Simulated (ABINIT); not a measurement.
# A GW chain in ABINIT: CsPbCl3 (Pm-3m)

Wanted: ground state, empty states, screening and self-energy for CsPbCl3 (Pm-3m).

Main program and level: ABINIT 10.8.3; PBE and many-body steps on it, plane waves.

## Step 1: The starting structure

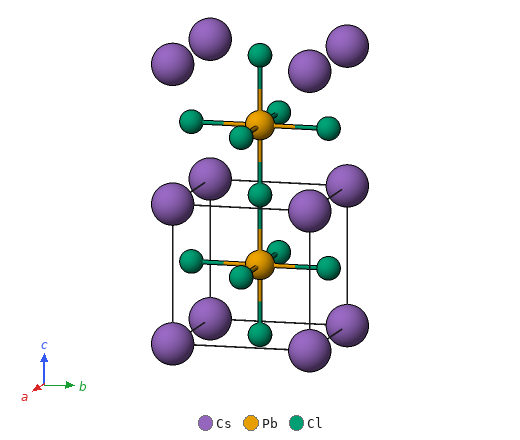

The starting structure, seen slightly off an axis (caesium purple, lead orange, chlorine teal). 1×1×2 cells are drawn. Some periodic images of atoms are drawn too.

As a file:

```cif
data_structure
_symmetry_space_group_name_H-M 'Pm-3m'
_symmetry_Int_Tables_number 221
_cell_length_a 5.6050
_cell_length_b 5.6050
_cell_length_c 5.6050
_cell_angle_alpha 90.000
_cell_angle_beta 90.000
_cell_angle_gamma 90.000
_cell_volume 176.09
loop_
_atom_site_label
_atom_site_type_symbol
_atom_site_symmetry_multiplicity
_atom_site_Wyckoff_symbol
_atom_site_fract_x
_atom_site_fract_y
_atom_site_fract_z
_atom_site_occupancy
Cs1 Cs 1 a 0.00000 0.00000 0.00000 1
Pb1 Pb 1 b 0.50000 0.50000 0.50000 1
Cl1 Cl 3 c 0.50000 0.50000 0.00000 1
```

The cell and positions come from the Crystallography Open Database and are kept as given unless a step says otherwise. Spin-orbit coupling is left out unless a step names it.

## Step 2: Ground state

This step: ABINIT 10.8.3; DFT, PBE, plane waves, norm-conserving pseudopotentials.

The ground-state density comes first.

run.abi reads:

```
acell 3*1.0 Angstrom
rprim 
  5.605000000000 0.000000000000 0.000000000000
  0.000000000000 5.605000000000 0.000000000000
  0.000000000000 0.000000000000 5.605000000000
ntypat 3
znucl 55 82 17
natom 5
typat 1 2 3 3 3
xred 
  0.000000000000 0.000000000000 0.000000000000
  0.500000000000 0.500000000000 0.500000000000
  0.500000000000 0.500000000000 0.000000000000
  0.000000000000 0.500000000000 0.500000000000
  0.500000000000 0.000000000000 0.500000000000
pp_dirpath "pseudos"
pseudos "Cs.upf, Pb.upf, Cl.upf"
ecut 32
ngkpt 4 4 4
nshiftk 1
shiftk 0 0 0
kptopt 1
chksymbreak 0
nband 32
occopt 1
tolvrs 1e-10
nstep 60
prtwf 0
optforces 0
optstress 0
indata_prefix "in"
outdata_prefix "out"
tmpdata_prefix "tmp"
```

On the command line:

```console
$ OMP_NUM_THREADS=1 mpirun -n 8 abinit run.abi > log
```

Numbers of over 12 decimals in the logs are rounded to 6 here.

The log of the run:

```text
.Version 10.8.3 of ABINIT. v10.8.2 released Aug 2026.

 Symmetries : space group Pm -3 m (#221); Bravais cP (primitive cubic)
================================================================================
 Values of the parameters that define the memory need of the present run
     intxc =       0    ionmov =       0      iscf =       7    lmnmax =       8
     lnmax =       8     mgfft =      54  mpssoang =       4    mqgrid =    3001
     natom =       5  nloc_mem =       1    nspden =       1   nspinor =       1
    nsppol =       1      nsym =      48    n1xccc =    2501    ntypat =       3
    occopt =       1   xclevel =       2
-    mband =          32        mffmem =           1         mkmem =           2
       mpw =       10315          nfft =      157464          nkpt =          10
================================================================================
  Rough estimation (10% accuracy) of disk space for files :
================================================================================

--------------------------------------------------------------------------------
------------- Echo of variables that govern the present computation ------------
--------------------------------------------------------------------------------
 -outvars: echo values of preprocessed input variables --------
            acell      1.8897261259E+00  1.8897261259E+00  1.8897261259E+00 Bohr

      chksymbreak           0
             ecut      3.20000000E+01 Hartree
-          fftalg         312

              ixc     -101130
              kpt      0.00000000E+00  0.00000000E+00  0.00000000E+00
                       2.50000000E-01  0.00000000E+00  0.00000000E+00
                       5.00000000E-01  0.00000000E+00  0.00000000E+00
                       2.50000000E-01  2.50000000E-01  0.00000000E+00
                       5.00000000E-01  2.50000000E-01  0.00000000E+00
                       5.00000000E-01  5.00000000E-01  0.00000000E+00
                       2.50000000E-01  2.50000000E-01  2.50000000E-01
                       5.00000000E-01  2.50000000E-01  2.50000000E-01
                       5.00000000E-01  5.00000000E-01  2.50000000E-01
                       5.00000000E-01  5.00000000E-01  5.00000000E-01
         kptrlatt        4    0    0      0    4    0      0    0    4
          kptrlen      4.23676597E+01
P           mkmem           2
            natom           5
            nband          32
            ngfft          54      54      54
             nkpt          10
            nstep          60
             nsym          48
           ntypat           3
              occ      2.000000  2.000000  2.000000  2.000000  2.000000  2.000000
                       2.000000  2.000000  2.000000  2.000000  2.000000  2.000000
                       2.000000  2.000000  2.000000  2.000000  2.000000  2.000000
                       2.000000  2.000000  2.000000  2.000000  2.000000  2.000000
                       2.000000  2.000000  0.000000  0.000000  0.000000  0.000000
                       0.000000  0.000000
        optforces           0
        optstress           0
            prtwf           0
            rprim      5.6050000000E+00  0.0000000000E+00  0.0000000000E+00
                       0.0000000000E+00  5.6050000000E+00  0.0000000000E+00
[...]
spgroup         221

           tolvrs      1.00000000E-10

             xred      0.0000000000E+00  0.0000000000E+00  0.0000000000E+00
[...]
znucl       55.00000   82.00000   17.00000

================================================================================

 chkinp: Checking input parameters for consistency.

================================================================================
== DATASET  1 ==================================================================
-   mpi_nproc: 8, omp_nthreads: 1 (-1 if OMP is not activated)
-    --> not optimal distribution: autoparal keyword recommended in input file <--

--- !DatasetInfo
iteration_state: {dtset: 1, }
dimensions: {natom: 5, nkpt: 10, mband: 32, nsppol: 1, nspinor: 1, nspden: 1, mpw: 10315, }
cutoff_energies: {ecut:  32.0, pawecutdg:  -1.0, }
electrons: {nelect:   5.20000000E+01, charge:   0.00000000E+00, occopt:   1.00000000E+00, tsmear:   1.00000000E-02, }

 Real(R)+Recip(G) space primitive vectors, cartesian coordinates (Bohr,Bohr^-1):
 R(1)= 10.5919149  0.0000000  0.0000000  G(1)=  0.0944116  0.0000000  0.0000000
 R(2)=  0.0000000 10.5919149  0.0000000  G(2)=  0.0000000  0.0944116  0.0000000
 R(3)=  0.0000000  0.0000000 10.5919149  G(3)=  0.0000000  0.0000000  0.0944116
 Unit cell volume ucvol=  1.1882928E+03 bohr^3
 Angles (23,13,12)=  9.00000000E+01  9.00000000E+01  9.00000000E+01 degrees

 getcut: wavevector=  0.0000  0.0000  0.0000  ngfft=  54  54  54
         ecut(hartree)=     32.000   => boxcut(ratio)=   2.00207

--- Pseudopotential description ------------------------------------------------
- Cs Generated using ONCVPSP code by D. R. Hamann
- 55.00000   9.00000  171031                  znucl, zion, pspdat
12 -101130 3 -1 2414                          pspcod,pspxc,lmax,lloc,mmax
     nproj     2     2     2     2
  pspatm : epsatm=   22.81663564
         --- l  ekb(1:nproj) -->
[...]
pspatm: atomic psp has been read  and splines computed

- Pb Generated using ONCVPSP code by D. R. Hamann
- 82.00000  22.00000  220131                  znucl, zion, pspdat
12 -101130 3 -1 1692                          pspcod,pspxc,lmax,lloc,mmax
     nproj     2     2     2     1
  pspatm : epsatm=   27.21822286
         --- l  ekb(1:nproj) -->
[...]
3    9.337611
 pspatm: atomic psp has been read  and splines computed

- Cl Generated using ONCVPSP code by D. R. Hamann
- 17.00000   7.00000  171031                  znucl, zion, pspdat
12 -101130 2 -1 1028                          pspcod,pspxc,lmax,lloc,mmax
     nproj     2     2     2     0
  pspatm : epsatm=    9.12776517
         --- l  ekb(1:nproj) -->
[...]
pspatm: atomic psp has been read  and splines computed

   4.02574401E+03                                ecore*ucvol(ha*bohr**3)
--------------------------------------------------------------------------------

_setup2: Arith. and geom. avg. npw (full set) are   10275.234   10275.182

================================================================================

--- !BeginCycle
iteration_state: {dtset: 1, }
solver: {iscf: 7, nstep: 60, nline: 4, wfoptalg: 0, }
tolerances: {tolvrs: 1.00E-10, }

     iter   Etot(hartree)      deltaE(h)  residm     vres2
 ETOT  1  -282.09127707631    -2.821E+02 3.367E-01 2.303E+02
 ETOT  2  -282.63218172564    -5.409E-01 6.445E-03 2.387E+01
 ETOT  3  -282.63623625471    -4.055E-03 8.149E-03 6.134E+00
 ETOT  4  -282.63648421894    -2.480E-04 1.144E-03 6.246E-01
 ETOT  5  -282.63651776948    -3.355E-05 5.387E-04 1.494E-01
 ETOT  6  -282.63652215599    -4.387E-06 1.679E-04 2.358E-02
 ETOT  7  -282.63652346235    -1.306E-06 7.571E-05 4.557E-03
 ETOT  8  -282.63652366615    -2.038E-07 8.369E-05 2.074E-04
 ETOT  9  -282.63652367534    -9.189E-09 3.768E-05 4.005E-06
 ETOT 10  -282.63652367577    -4.241E-10 3.799E-05 2.413E-07
 ETOT 11  -282.63652367581    -4.621E-11 1.735E-05 4.773E-09
 ETOT 12  -282.63652367580     1.228E-11 1.655E-05 8.953E-10
 ETOT 13  -282.63652367579     1.251E-11 7.686E-06 1.443E-11

 At SCF step   13       vres2   =  1.44E-11 < tolvrs=  1.00E-10 =>converged.

--- !ResultsGS
iteration_state: {dtset: 1, }
comment   : Summary of ground state results
lattice_vectors:
- [ 10.5919149,   0.0000000,   0.0000000, ]
- [  0.0000000,  10.5919149,   0.0000000, ]
- [  0.0000000,   0.0000000,  10.5919149, ]
lattice_lengths: [  10.59191,   10.59191,   10.59191, ]
lattice_angles: [ 90.000,  90.000,  90.000, ] # degrees, (23, 13, 12)
lattice_volume:   1.1882928E+03
convergence: {deltae:  1.251E-11, res2:  1.443E-11, residm:  7.686E-06, diffor:  0.000E+00, }
etotal    :  -2.82636524E+02
entropy   :   0.00000000E+00
fermie    :   1.02427634E-01
cartesian_stress_tensor: null
pressure_GPa: null
xred      :
- [  0.0000E+00,   0.0000E+00,   0.0000E+00, Cs]
- [  5.0000E-01,   5.0000E-01,   5.0000E-01, Pb]
- [  5.0000E-01,   5.0000E-01,   0.0000E+00, Cl]
- [  0.0000E+00,   5.0000E-01,   5.0000E-01, Cl]
- [  5.0000E-01,   0.0000E+00,   5.0000E-01, Cl]
cartesian_forces: null
force_length_stats: {min: null, max: null, mean: null, }

 Integrated electronic density in atomic spheres:
 ------------------------------------------------
 Atom  Sphere_radius  Integrated_density
[...]
================================================================================

 ----iterations are completed or convergence reached----

 Mean square residual over all n,k,spin=   67.323E-09; max=  76.860E-07
 reduced coordinates (array xred) for    5 atoms
       0.000000000000      0.000000000000      0.000000000000
       0.500000000000      0.500000000000      0.500000000000
       0.500000000000      0.500000000000      0.000000000000
       0.000000000000      0.500000000000      0.500000000000
       0.500000000000      0.000000000000      0.500000000000
 rms dE/dt=  0.0000E+00; max dE/dt=  0.0000E+00; dE/dt below (all hartree)
    1       0.000000000000      0.000000000000      0.000000000000
    2       0.000000000000      0.000000000000      0.000000000000
    3       0.000000000000      0.000000000000      0.000000000000
    4       0.000000000000      0.000000000000      0.000000000000
    5       0.000000000000      0.000000000000      0.000000000000

 cartesian coordinates (angstrom) at end:
    1      0.000000     0.000000     0.000000
    2      2.802500     2.802500     2.802500
    3      2.802500     2.802500     0.000000
    4      0.000000     2.802500     2.802500
    5      2.802500     0.000000     2.802500
 length scales=  1.889726125908  1.889726125908  1.889726125908 bohr
              =  1.000000000000  1.000000000000  1.000000000000 angstroms
 prteigrs : about to open file out_EIG
 Fermi (or HOMO) energy (hartree) =   0.10243   Average Vxc (hartree)=  -0.29278
 Eigenvalues (hartree) for nkpt=  10  k points:
 kpt#   1, nband= 32, wtk=  0.01563, kpt=  0.0000  0.0000  0.0000 (reduced coord)
  -5.02370   -2.88158   -2.88158   -2.88158   -0.68291   -0.51653   -0.51653   -0.50762
  -0.50762   -0.50762   -0.45513   -0.42305   -0.42305   -0.19776   -0.19776   -0.19776
  -0.14101   -0.06948   -0.06948   -0.06948    0.00536    0.00536    0.00536    0.00927
   0.00927    0.00927    0.22532    0.25983    0.25983    0.29325    0.29325    0.29325
 prteigrs : prtvol=0 or 1, do not print more k-points.

--- !EnergyTerms
iteration_state     : {dtset: 1, }
comment             : Components of total free energy in Hartree
kinetic             :  8.08797088223269E+01
hartree             :  1.00499103174264E+02
xc                  : -5.43967846906887E+01
Ewald energy        : -1.33017418738071E+02
psp_core            :  3.38783852564955E+00
local_psp           : -3.03728856701725E+02
non_local_psp       :  2.37398859324553E+01
total_energy        : -2.82636523675789E+02
total_energy_eV     : -7.69093161296325E+03
band_energy         : -3.80895158112872E+01

== END DATASET(S) ==============================================================
================================================================================

 -outvars: echo values of variables after computation  --------
           etotal     -2.8263652368E+02
            nband          32
             nkpt          10
          spgroup         221
 [... the other variables as echoed above ...]

 Calculation completed.
```

Elapsed: 74 s, on 8 MPI ranks of Intel Xeon Platinum 8259CL at 2.50GHz (Skylake/Cascade Lake), shared host; peak memory 0.87 GiB.

Numbers from this step:

* total energy: -7690.9316 eV
* gap: 1.932 eV
* k of the valence top: 0.5, 0.5, 0.5
* k of the conduction bottom: 0.5, 0.5, 0.5
* least direct gap: 1.932 eV

The gap is direct, at (0.500, 0.500, 0.500).

[end of part 1 of 3]

[Paths, hosts, dates, memory and timing lines, banners, echoed tables and standing remarks are left out of the program output.]

[Logs are printed without paths, hosts, clocks, repeated set-up lines and the standing remarks that a program may print on its own settings, such as how far it seeks lower states.]

[Runs of the session that timed out or met a known fault of the program may be left out.]

[Hosts, paths, dates, database ids (printed as entryN), source tags and the programs' standing remarks are cut or masked in the printed files.]

[G0W0 gaps are taken among the corrected bands and points alone; a level outside them can change the order at an edge.]

[Where the unnamed code stands beside ABINIT at settings called matched, ABINIT's density can come from a denser mesh and the files from another edition; pairs whose starting gaps differed by over 0.03 eV were left out, so agreement reads better than it is.]
